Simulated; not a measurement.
# Simulated STM of Os(0001)-(2x1)-K surface alloy

Wanted: filled- and empty-state images of Os(0001)-(2x1)-K surface alloy.

Calculated with an electronic-structure code; plane-wave DFT, LDA, built-in PAW, in the first sound run; inputs show where later runs differ.

### 1. The starting structure

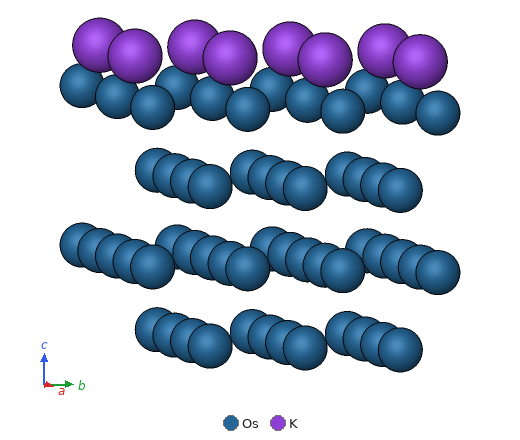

Start, viewed from the side, with the c axis up; osmium blue, potassium purple. 2×3×1 cells are drawn. Some periodic images of atoms are drawn too.

The cell holds 8 atoms: 7 Os and 1 K. Cell: a = 5.480 Å, b = 2.740 Å, c = 24.734 Å, α = 90.0°, β = 90.0°, γ = 60.0°. Vacuum lies along c.

### 2. Relaxing the slab

The structure is relaxed first, because levels and dipoles at a surface follow the positions of the outer atoms.

Input file input.yaml:

```yaml
crystal:
  lattice:
    - [5.48, 0.0, 0.0]
    - [1.37, 2.3729096064, 0.0]
    - [0.0, 0.0, 24.73369]
  atoms:
    - { symbol: Os, position: [0.33333333, 0.66666667, 0.3436608124] }
    - { symbol: Os, position: [0.83333333, 0.66666667, 0.3436608124] }
    - { symbol: Os, position: [0.0, 0.0, 0.4311216806] }
    - { symbol: Os, position: [0.5, 0.0, 0.4311216806] }
    - { symbol: Os, position: [0.33333333, 0.66666667, 0.5185825487] }
    - { symbol: Os, position: [0.83333333, 0.66666667, 0.5185825487] }
    - { symbol: Os, position: [0.0, 0.0, 0.6060434169] }
    - { symbol: K, position: [0.5, 0.0, 0.6563391876] }
kpoints:
  mp_grid: { grid: [6, 12, 1] }
hamiltonian:
  xc: lda
scf:
  occupations: { method: fermi_dirac, width: 0.1 }
  convergence: { dr2_threshold: 1.0e-08 }
efield:
  axis: 3
  dipole_correction: true
  ramp_position: 0.97
  ramp_width: 0.06
relax:
  f_tol: 0.015
  max_steps: 90
  constraints: [{ sites: [0, 1, 2, 3] }]
output:
  write_potential: true
  write_density: true
  volumetric_format: npy
```

Command:

```sh
$ dft run input.yaml --threads 4 --pin off --max-ram 6144MiB --backend cpu --events-out ev --progress --plain --runs-dir out
```

Numbers of over 12 decimals in the logs are rounded to 6 here.

Output:

```text
Engine: dft, aarch64-unknown-linux-gnu
Pseudopotentials: kind: paw
Pseudopotential: Os, paw, valence charge 16, recommended cutoff 420 eV (normal), Os.paw
Pseudopotential: K, paw, valence charge 9, recommended cutoff 420 eV (normal), K.paw
Functional definition: SPW92
  exchange = slater_x
  correlation = pw_c
Crystal: 8 atoms, lattice volume = 321.626 Å³
Basis set: ecut = 420 eV, 6277 PW (Γ)
Bands: 73, of which v1, the nominal top of the filled ones, is band 61 counted from 1 (60 counted from 0)
Symmetry: 2 space group operations
Space group: Pm (ITA 6), of the structure as read, at distance tolerance 6.9e-5 Å
k-points: 25 of 72 (time reversal used)
Non-local potential: Os, projectors of the file, l = 0: 3, l = 1: 2, l = 2: 2, l = 3: 1
Non-local potential: K, projectors of the file, l = 0: 3, l = 1: 2, l = 2: 2
PAW form: soft (Blöchl's): semilocal exchange-correlation on the pseudo side does not see the compensation charge
PAW frozen core: Os, regenerated for the run's functional, and the local potential with it (the file was generated under x = pbe(κ = 0.804, μ = 0.219515), c = pbe(β = 0.066725))
PAW frozen core: K, regenerated for the run's functional, and the local potential with it (the file was generated under x = pbe(κ = 0.804, μ = 0.219515), c = pbe(β = 0.066725))
PAW one-centre angular grid: Os, 590 points (default); XC on 64 Gauss nodes
PAW one-centre angular grid: K, 110 points (default); XC on 64 Gauss nodes
Initial density: superposition of atomic densities (neutral atoms: chi_scale 0, normalization atom), corrected by the library's trained network
Initial wavefunctions: pseudopotential atomic-orbital guess
Functional: x = slater, c = lda
SCF iter   1: F=—  HF=-79318.920851 eV  |F-HF|=—  |Δ(HF+E_count)|=         —  Δρ=1.37e-2  dr2=9.87e0  ethr=1.77e-3  p=0.140 e·Å  D=7.90e-2 V/Å  ΔV_dip=-1.95 eV  dr2_dipole=4.01e0  V_vac-E_F(+/−)=3.56/5.52 eV  ⟨swp⟩=9.3  Hψ=8735  notcnv=0  defer=1
efield: sawtooth ramp at fractional position 0.9700 (set: `efield.ramp_position`, or a place that a band, a saddle search or an elastic batch's reference lends), width 0.0600; the density the first Hamiltonian is built on has a dipole p = 0.140 e·Å; the dipole correction subtracts the counter field D = 7.90e-2 V/Å, which shifts the + side's vacuum level by -1.95 eV against the − side's; the planar-averaged density in the ramp window peaks in size at 6.5e-5 e/Å³
preconditioner: auto → LDOS  [metal: Δε(μ)=0.050 eV  Ē_g=6.213 eV  σ=0.100 eV  W_gap=0.12  n_scr=54 (ndim 8)  ℏωp=16.4 eV  f_vac=0.559  D(μ)=6.67/eV (n_scr^D=36)  β→1.0]
SCF iter   2: F=—  HF=-79318.746078 eV  |F-HF|=—  |Δ(HF+E_count)|=   1.75e-1  Δρ=4.57e-3  dr2=2.17e-1  ethr=1.77e-3  p=0.221 e·Å  D=1.24e-1 V/Å  ΔV_dip=-3.08 eV  dr2_dipole=1.60e-2  V_vac-E_F(+/−)=2.57/5.64 eV  ⟨swp⟩=2.1  Hψ=2313  notcnv=0  defer=4
SCF iter   3: F=—  HF=-79318.733089 eV  |F-HF|=—  |Δ(HF+E_count)|=   1.30e-2  Δρ=2.28e-3  dr2=8.38e-2  ethr=1.79e-4  p=0.223 e·Å  D=1.26e-1 V/Å  ΔV_dip=-3.11 eV  dr2_dipole=1.60e-2  V_vac-E_F(+/−)=2.62/5.73 eV  ⟨swp⟩=2.4  Hψ=3138  notcnv=0  defer=4
SCF iter   4: F=—  HF=-79318.724205 eV  |F-HF|=—  |Δ(HF+E_count)|=   8.88e-3  Δρ=6.01e-4  dr2=9.41e-3  ethr=6.93e-5  p=0.224 e·Å  D=1.26e-1 V/Å  ΔV_dip=-3.12 eV  dr2_dipole=3.52e-3  V_vac-E_F(+/−)=2.58/5.70 eV  ⟨swp⟩=2.0  Hψ=2558  notcnv=0  defer=4
SCF iter   5: F=—  HF=-79318.723784 eV  |F-HF|=—  |Δ(HF+E_count)|=   4.21e-4  Δρ=1.29e-4  dr2=2.00e-4  ethr=7.78e-6  p=0.226 e·Å  D=1.27e-1 V/Å  ΔV_dip=-3.14 eV  dr2_dipole=6.12e-5  V_vac-E_F(+/−)=2.56/5.70 eV  ⟨swp⟩=1.9  Hψ=2259  notcnv=0  defer=4
SCF iter   6: F=—  HF=-79318.723850 eV  |F-HF|=—  |Δ(HF+E_count)|=   6.64e-5  Δρ=5.42e-5  dr2=1.92e-5  ethr=1.65e-7  p=0.226 e·Å  D=1.27e-1 V/Å  ΔV_dip=-3.14 eV  dr2_dipole=1.09e-6  V_vac-E_F(+/−)=2.56/5.70 eV  ⟨swp⟩=3.0  Hψ=3485  notcnv=0  defer=4
SCF iter   7: F=—  HF=-79318.723844 eV  |F-HF|=—  |Δ(HF+E_count)|=   5.97e-6  Δρ=3.00e-5  dr2=6.32e-6  ethr=1.58e-8  p=0.226 e·Å  D=1.27e-1 V/Å  ΔV_dip=-3.14 eV  dr2_dipole=7.02e-11  V_vac-E_F(+/−)=2.56/5.70 eV  ⟨swp⟩=2.7  Hψ=3502  notcnv=0  defer=4
SCF iter   8: F=—  HF=-79318.723858 eV  |F-HF|=—  |Δ(HF+E_count)|=   1.43e-5  Δρ=8.28e-6  dr2=6.43e-7  ethr=5.22e-9  p=0.226 e·Å  D=1.27e-1 V/Å  ΔV_dip=-3.14 eV  dr2_dipole=4.03e-8  V_vac-E_F(+/−)=2.56/5.70 eV  ⟨swp⟩=2.4  Hψ=2878  notcnv=0  defer=4
SCF iter   9: F=—  HF=-79318.723858 eV  |F-HF|=—  |Δ(HF+E_count)|=   2.18e-8  Δρ=3.59e-6  dr2=1.12e-7  ethr=5.32e-10  p=0.226 e·Å  D=1.27e-1 V/Å  ΔV_dip=-3.14 eV  dr2_dipole=1.52e-9  V_vac-E_F(+/−)=2.56/5.70 eV  ⟨swp⟩=2.7  Hψ=3358  notcnv=0  defer=4
SCF iter  10: F=-79318.723858 eV  HF=-79318.723858 eV  |F-HF|=1.75e-9  |Δ(HF+E_count)|=   1.44e-8  Δρ=1.14e-6  dr2=8.86e-9  ethr=8.26e-12  p=0.226 e·Å  D=1.27e-1 V/Å  ΔV_dip=-3.14 eV  dr2_dipole=6.57e-10  V_vac-E_F(+/−)=2.56/5.70 eV  ⟨swp⟩=8.8  Hψ=14376  notcnv=0
SCF 1 converged in 10 iterations: F = -79318.723858 eV  dr2 = 8.86e-9
  greatest PAW one-centre occupation: 1.000 electrons in one spin orbital (limit 2), on the Os atom at site 2 (counted from 0), in its partial waves of l = 0
relax step   1: F+E_penalty+E_count = -79318.72385844 eV  Δ(F+E_penalty+E_count) = +0.000e0 eV  max|allowed force component| = 2.491e0 eV/Å  Δτ_max = 0.0000 Å  (10 SCF iters, accepted)
Initial density: handed on by an earlier stage of this run
Initial wavefunctions: those handed on with the density
SCF iter   1: F=—  HF=-79319.210685 eV  |F-HF|=—  |Δ(HF+E_count)|=         —  Δρ=1.08e-2  dr2=4.95e0  ethr=3.10e-3  p=0.226 e·Å  D=1.27e-1 V/Å  ΔV_dip=-3.14 eV  dr2_dipole=2.07e0  V_vac-E_F(+/−)=2.48/5.62 eV  ⟨swp⟩=4.8  Hψ=4283  notcnv=0  defer=3
efield: sawtooth ramp at fractional position 0.9700 (set: `efield.ramp_position`, or a place that a band, a saddle search or an elastic batch's reference lends), width 0.0600; the density the first Hamiltonian is built on has a dipole p = 0.226 e·Å; the dipole correction subtracts the counter field D = 1.27e-1 V/Å, which shifts the + side's vacuum level by -3.14 eV against the − side's; the planar-averaged density in the ramp window peaks in size at 7.6e-6 e/Å³
preconditioner: auto → LDOS  [metal: Δε(μ)=0.051 eV  Ē_g=6.313 eV  σ=0.100 eV  W_gap=0.13  n_scr=54 (ndim 8)  ℏωp=16.4 eV  f_vac=0.557  D(μ)=6.92/eV (n_scr^D=36)  β→1.0]
SCF iter   2: F=—  HF=-79319.147732 eV  |F-HF|=—  |Δ(HF+E_count)|=   6.30e-2  Δρ=5.38e-3  dr2=2.04e-1  ethr=3.10e-3  p=0.244 e·Å  D=1.37e-1 V/Å  ΔV_dip=-3.40 eV  dr2_dipole=1.14e-2  V_vac-E_F(+/−)=2.35/5.75 eV  ⟨swp⟩=2.0  Hψ=2333  notcnv=0  defer=2
[...]
SCF iter   7: F=—  HF=-79319.205852 eV  |F-HF|=—  |Δ(HF+E_count)|=   2.96e-5  Δρ=1.08e-5  dr2=6.93e-7  ethr=8.66e-9  p=0.247 e·Å  D=1.39e-1 V/Å  ΔV_dip=-3.44 eV  dr2_dipole=3.41e-9  V_vac-E_F(+/−)=2.30/5.74 eV  ⟨swp⟩=2.1  Hψ=2733  notcnv=0  defer=1
SCF iter   8: F=—  HF=-79319.205853 eV  |F-HF|=—  |Δ(HF+E_count)|=   1.84e-7  Δρ=4.62e-6  dr2=1.15e-7  ethr=5.73e-10  p=0.247 e·Å  D=1.39e-1 V/Å  ΔV_dip=-3.43 eV  dr2_dipole=1.41e-8  V_vac-E_F(+/−)=2.30/5.73 eV  ⟨swp⟩=2.5  Hψ=2975  notcnv=0  defer=1
SCF iter   9: F=—  HF=-79319.205853 eV  |F-HF|=—  |Δ(HF+E_count)|=   5.60e-8  Δρ=1.83e-6  dr2=2.65e-8  ethr=9.47e-11  p=0.247 e·Å  D=1.39e-1 V/Å  ΔV_dip=-3.43 eV  dr2_dipole=6.10e-10  V_vac-E_F(+/−)=2.30/5.73 eV  ⟨swp⟩=3.1  Hψ=3551  notcnv=0  defer=1
SCF iter  10: F=-79319.205853 eV  HF=-79319.205853 eV  |F-HF|=3.64e-10  |Δ(HF+E_count)|=   3.11e-9  Δρ=6.65e-7  dr2=2.02e-9  ethr=8.26e-12  p=0.247 e·Å  D=1.39e-1 V/Å  ΔV_dip=-3.43 eV  dr2_dipole=1.75e-11  V_vac-E_F(+/−)=2.30/5.73 eV  ⟨swp⟩=10.6  Hψ=12819  notcnv=0
SCF 3 converged in 10 iterations: F = -79319.205853 eV  dr2 = 2.02e-9
relax step   3: F+E_penalty+E_count = -79319.20585272 eV  Δ(F+E_penalty+E_count) = -1.099e-1 eV  max|allowed force component| = 3.342e-1 eV/Å  Δτ_max = 0.1400 Å  (10 SCF iters, accepted)
[...]
relax step   4: F+E_penalty+E_count = -79319.21582045 eV  Δ(F+E_penalty+E_count) = -9.968e-3 eV  max|allowed force component| = 5.814e-2 eV/Å  Δτ_max = 0.0428 Å  (9 SCF iters, accepted)
[...]
relax step   5: F+E_penalty+E_count = -79319.21622371 eV  Δ(F+E_penalty+E_count) = -4.033e-4 eV  max|allowed force component| = 1.965e-2 eV/Å  Δτ_max = 0.0129 Å  (7 SCF iters, accepted)
SCF iter   1: F=—  HF=-79319.216300 eV  |F-HF|=—  |Δ(HF+E_count)|=         —  Δρ=1.50e-4  dr2=6.35e-5  ethr=9.00e-6  p=0.247 e·Å  D=1.39e-1 V/Å  ΔV_dip=-3.44 eV  dr2_dipole=8.69e-8  V_vac-E_F(+/−)=2.29/5.73 eV  ⟨swp⟩=2.0  Hψ=3017  notcnv=0  defer=3
efield: sawtooth ramp at fractional position 0.9700 (set: `efield.ramp_position`, or a place that a band, a saddle search or an elastic batch's reference lends), width 0.0600; the density the first Hamiltonian is built on has a dipole p = 0.247 e·Å; the dipole correction subtracts the counter field D = 1.39e-1 V/Å, which shifts the + side's vacuum level by -3.44 eV against the − side's; the planar-averaged density in the ramp window peaks in size at 5.8e-6 e/Å³
preconditioner: auto → LDOS  [metal: Δε(μ)=0.001 eV  Ē_g=6.377 eV  σ=0.100 eV  W_gap=0.00  n_scr=54 (ndim 8)  ℏωp=16.4 eV  f_vac=0.555  D(μ)=6.93/eV (n_scr^D=36)  β→1.0]
SCF iter   2: F=—  HF=-79319.216288 eV  |F-HF|=—  |Δ(HF+E_count)|=   1.16e-5  Δρ=5.72e-5  dr2=2.83e-5  ethr=5.24e-8  p=0.247 e·Å  D=1.39e-1 V/Å  ΔV_dip=-3.44 eV  dr2_dipole=1.33e-6  V_vac-E_F(+/−)=2.29/5.73 eV  ⟨swp⟩=3.1  Hψ=3629  notcnv=0  defer=3
SCF iter   3: F=—  HF=-79319.216286 eV  |F-HF|=—  |Δ(HF+E_count)|=   2.23e-6  Δρ=2.32e-5  dr2=5.17e-6  ethr=2.34e-8  p=0.247 e·Å  D=1.39e-1 V/Å  ΔV_dip=-3.44 eV  dr2_dipole=2.82e-9  V_vac-E_F(+/−)=2.29/5.73 eV  ⟨swp⟩=2.1  Hψ=2751  notcnv=0  defer=3
SCF iter   4: F=—  HF=-79319.216301 eV  |F-HF|=—  |Δ(HF+E_count)|=   1.46e-5  Δρ=3.90e-6  dr2=9.74e-8  ethr=4.28e-9  p=0.247 e·Å  D=1.39e-1 V/Å  ΔV_dip=-3.44 eV  dr2_dipole=8.00e-9  V_vac-E_F(+/−)=2.29/5.73 eV  ⟨swp⟩=2.9  Hψ=3198  notcnv=0  defer=3
SCF iter   5: F=—  HF=-79319.216301 eV  |F-HF|=—  |Δ(HF+E_count)|=   2.13e-8  Δρ=1.60e-6  dr2=1.65e-8  ethr=8.05e-11  p=0.247 e·Å  D=1.39e-1 V/Å  ΔV_dip=-3.44 eV  dr2_dipole=5.07e-10  V_vac-E_F(+/−)=2.29/5.73 eV  ⟨swp⟩=2.9  Hψ=3580  notcnv=0  defer=3
SCF iter   6: F=-79319.216301 eV  HF=-79319.216301 eV  |F-HF|=1.05e-9  |Δ(HF+E_count)|=  4.80e-10  Δρ=5.04e-7  dr2=2.02e-9  ethr=8.26e-12  p=0.247 e·Å  D=1.39e-1 V/Å  ΔV_dip=-3.44 eV  dr2_dipole=1.22e-10  V_vac-E_F(+/−)=2.29/5.73 eV  ⟨swp⟩=10.4  Hψ=12677  notcnv=0
SCF 6 converged in 6 iterations: F = -79319.216301 eV  dr2 = 2.02e-9
relax step   6: F+E_penalty+E_count = -79319.21630053 eV  Δ(F+E_penalty+E_count) = -7.683e-5 eV  max|allowed force component| = 4.491e-3 eV/Å  Δτ_max = 0.0041 Å  (6 SCF iters, accepted)
NSCF: frozen V_eff on 25 k-points
the band table was solved once a step of the walk had ended and its energy, with any forces and stress, was formed, with the checks that follow a solve (8307 applications of the Hamiltonian). They found nothing against the state; the energy, forces and stress were not computed again (output.eigenvalues in the input reference)
WARN: The output density's exchange-correlation potential varies sharply where the density is thin. Do not read a vacuum level from v_tot or v_xc, or from such a field of the output density. On a cell that repeats whose density bears no net charge and no dipole along the vacuum's axis use v_es (v_loc + v_h of the components); under efield.dipole_correction with no amplitude use v_es + v_field, which holds any externa [...]
SCF converged after 6 iterations
Free energy (F): -79319.216301 eV
Harris-Foulkes:  -79319.216301 eV  (|F-HF|=1.05e-9)
Internal energy: -79318.990013 eV  (E = F + TS)
E sigma→0 (E₀):  -79319.103157 eV
Entropy (-TS):   -0.226287 eV (-28.286 meV/atom)
Fermi energy:    5.970755 eV
Dipole field:    D = 0.139088 V/Å  (p = 0.247218 e·Å, saw-weighted, corrected)
Work function:   Φ+ = 2.2909 eV   Φ− = 5.7311 eV
Levels:          The Fermi level and band energies are counted from a zero that moves with the ramp; work functions are not
--- Per-component energies (eV) ---
  E_band       = -2766.171156
  E_kinetic    = 4186.755265
  E_local      = -186607.499379  (includes V_loc(G=0)·N_el)
  E_nonlocal   = 52.932173
  E_hartree    = 91636.110800
  E_xc         = -1982.852141
  E_vxc        = -2143.365205  (∫ρ·V_xc dr)
  E_paw        = -61975.773833  (= ΣΔE_a)
  E_vpaw       = -1540.149815  (= ΣTr[D̂ρ^β])
  E_aug_tail   = -0.000600  (compensation charges beyond the density's cutoff)
  E_efield     = 0.017193  (sawtooth field / dipole correction)
  E_vefield    = 12.928987  (∫n·V_field dr)
  E_ewald      = 75368.523873
  E_core_change = 2.796638  (= ΣΔE_core)
  E_smearing   = -0.226287  (= −TS)
  E_closure    = 0.000000  (closes the sum)
  Σ components = -79319.216301   (vs F -79319.216301, Δ=0.00e0)
--- Forces (eV/Å), atoms counted from 1 ---
  atom   1  Os     0.06604909    -0.03813346     1.19324659
  atom   2  Os    -0.10314250     0.05954935     1.59934833
  atom   3  Os     0.00369094    -0.00213096    -1.12441303
  atom   4  Os     0.03024473    -0.01746181    -1.66636767
  atom   5  Os     0.00000339    -0.00000196     0.00223563
  atom   6  Os     0.00172402    -0.00099536    -0.00010054
  atom   7  Os     0.00148467    -0.00085717    -0.00449071
  atom   8  K     -0.00004939     0.00002852     0.00020612
  max |Σ_I F_I| component: 3.35e-4 eV/Å
--- Band table (eV; the first three rows and the last of 25) ---
  k-point 0: bands = [... 57 lower, 5.3283, 5.5987, 5.9705, 6.0123, 6.1941, 6.6121, 6.7935, 7.0900, ... 8 higher]
  k-point 1: bands = [... 57 lower, 5.1740, 5.3925, 5.5865, 5.8080, 5.9195, 6.4203, 6.7090, 6.8964, ... 8 higher]
  k-point 2: bands = [... 57 lower, 4.6779, 4.8493, 5.2150, 5.3669, 5.6383, 6.0906, 6.4915, 6.6876, ... 8 higher]
  k-point 24: bands = [... 57 lower, 5.2139, 5.9315, 6.2972, 6.4359, 6.8321, 7.0693, 7.3688, 7.9023, ... 8 higher]
--- Relaxed structure (6 steps of the walk, 6 accepted, 0 SCFs on fresh bases) ---
  F+E_penalty+E_count = -79319.21630053 eV   max|allowed force component| = 4.491e-3 eV/Å
  atoms:
    - { symbol: Os, position: [0.33333333, 0.666667, 0.343661] }
    - { symbol: Os, position: [0.83333333, 0.666667, 0.343661] }
    - { symbol: Os, position: [0.0, 0.0, 0.431122] }
    - { symbol: Os, position: [0.500000, 0, 0.431122] }
    - { symbol: Os, position: [0.352461, 0.647539, 0.516880] }
    - { symbol: Os, position: [0.820140, 0.679860, 0.516030] }
    - { symbol: Os, position: [0.027355, -0.027355, 0.593150] }
    - { symbol: K, position: [0.526794, -0.026794, 0.660196] }
```

Elapsed: 69 s, on 4 threads of Arm Neoverse V2, shared host; peak memory 1 GiB; 4.5 min of CPU time.

Relaxation path:

| step | energy less that of the first step (eV) | largest force component (eV/Å) |
| --- | --- | --- |
| 1 | 0.0000 | 2.4909 |
| 2 | -0.3721 | 0.7828 |
| 3 | -0.4820 | 0.3342 |
| 4 | -0.4920 | 0.0581 |
| 5 | -0.4924 | 0.0196 |
| 6 | -0.4924 | 0.0045 |

The run keeps the 2 symmetry operations that it works with, so distortions that break them were not tested.

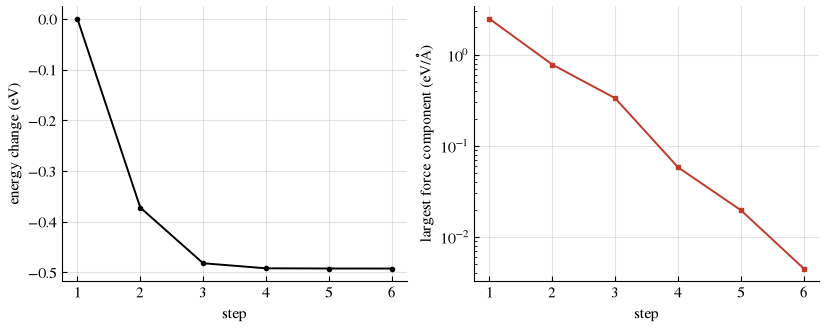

Energy and largest force along the relaxation.

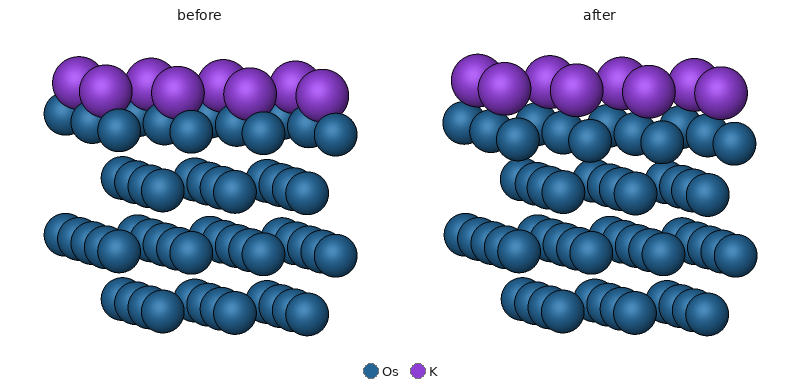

The structure before and after the relaxation, drawn at the same scale.

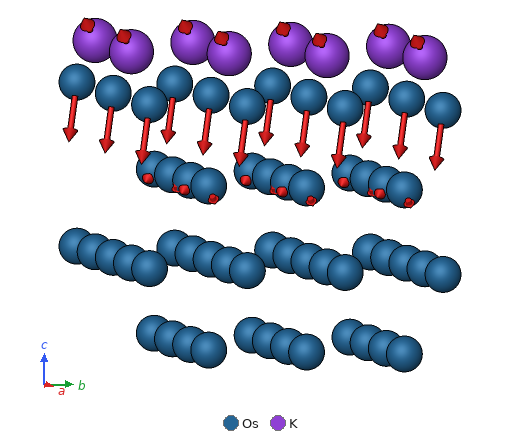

Displacements in the relaxation, exaggerated; the longest in the cell stands for 0.34 Å. 2×3×1 cells are drawn. Some periodic images of atoms are drawn too.

The atoms that moved most (Å):

| atom | dx | dy | dz | length |
| --- | --- | --- | --- | --- |
| Os7 | 0.112 | -0.065 | -0.319 | 0.344 |
| K8 | 0.110 | -0.064 | 0.095 | 0.159 |
| Os5 | 0.079 | -0.045 | -0.042 | 0.100 |
| Os6 | -0.054 | 0.031 | -0.063 | 0.089 |

Numbers from this step:

- energy at zero smearing: -79319.1032 eV
- work function, upper face: 2.291 eV
- work function, lower face: 5.731 eV
- dipole along the normal: 0.2472 e·Å
- step between the vacuum levels: -3.440 eV

The relaxation took 6 steps and lowered the energy by 0.49 eV; the largest force on the free atoms ends at 0.0045 eV/Å.

The work function of the upper face is 2.29 eV.

(Part 1 of 3 ends here.)

[Logs are printed without paths, hosts, clocks, repeated set-up lines and the standing remarks that a program may print on its own settings, such as how far it seeks lower states.]

[Hosts, paths, dates, database ids (printed as entryN), source tags and the programs' standing remarks are cut or masked in the printed files.]
